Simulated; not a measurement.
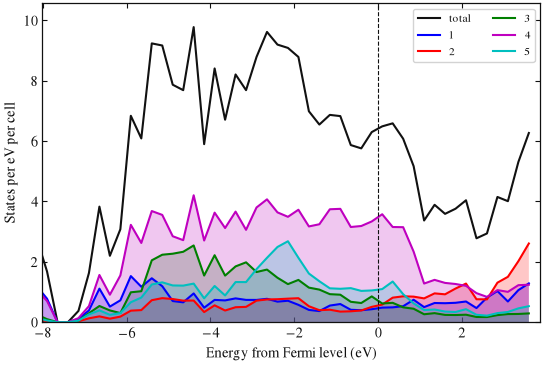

Density of states. Energies are counted from the Fermi level. The partial curves are projected on Löwdin-orthogonalised atomic shells.

System: ZrB₂IrRu₃Pt (interface cell), 8 atoms in the cell.

Computed with an electronic-structure code: DFT with PBE, PAW plane waves, no spin polarisation, 6×4×3 k mesh, 420 eV cutoff.

Assign each number in the legend. The candidates: B, Ir, Pt, Ru, Zr.

1 is B; 2 is Zr; 3 is Pt; 4 is Ru; 5 is Ir.

Metal or insulator, and how many states lie at the Fermi level?

It is a metal. The density of states at the Fermi level is about 6.4 per eV and cell (mean within 0.25 eV), or 0.8 per atom.

The atoms aren't at rest in this cell (largest force 4.8 eV/Å), so the relaxed material can differ. Spin-orbit coupling is left out, which matters for Pt and Ir.

Timing: the run behind this (8 atoms in its input) took 30 s of wall time on 2 threads (processor not recorded). The program was a development build.
